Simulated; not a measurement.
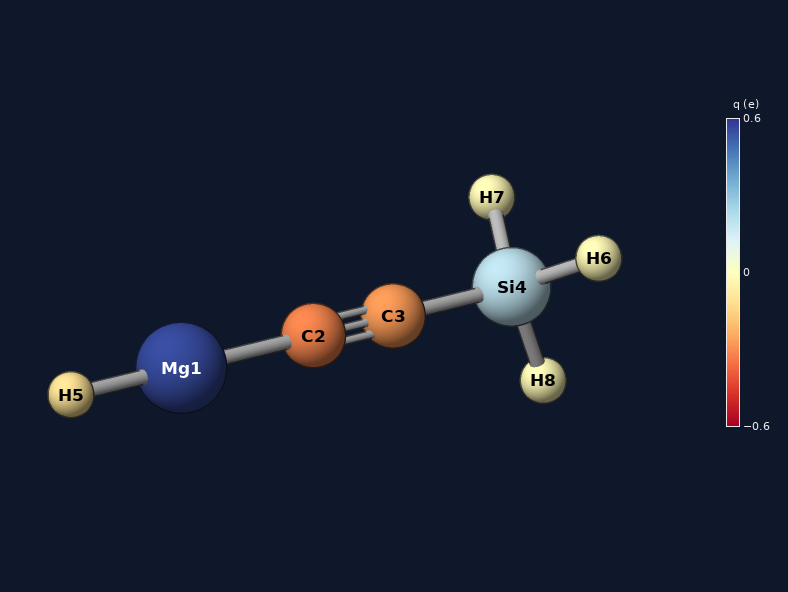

Atoms are coloured by their Mulliken charges. The computed structure is the end point of a PBE0-D4/def2-TZVP optimisation. No frequency run is at hand to confirm it as a minimum. Level of theory: RKS PBE0-D4/def2-TZVP.

Give the Mulliken charges atom by atom.

```
atom  value (e)
 Mg1       0.56
  C2      −0.31
  C3      −0.28
 Si4       0.20
  H5      −0.11
  H6      −0.02
  H7      −0.02
  H8      −0.02
```

Mulliken values depend strongly on the basis set and can even reverse the polarity of a bond.

Run time: the PBE0-D4/def2-TZVP relaxation behind this (8 atoms in its input) took 19 s of wall time on 2 threads of Arm Neoverse V1. The host was shared with other jobs. The program was a development build.
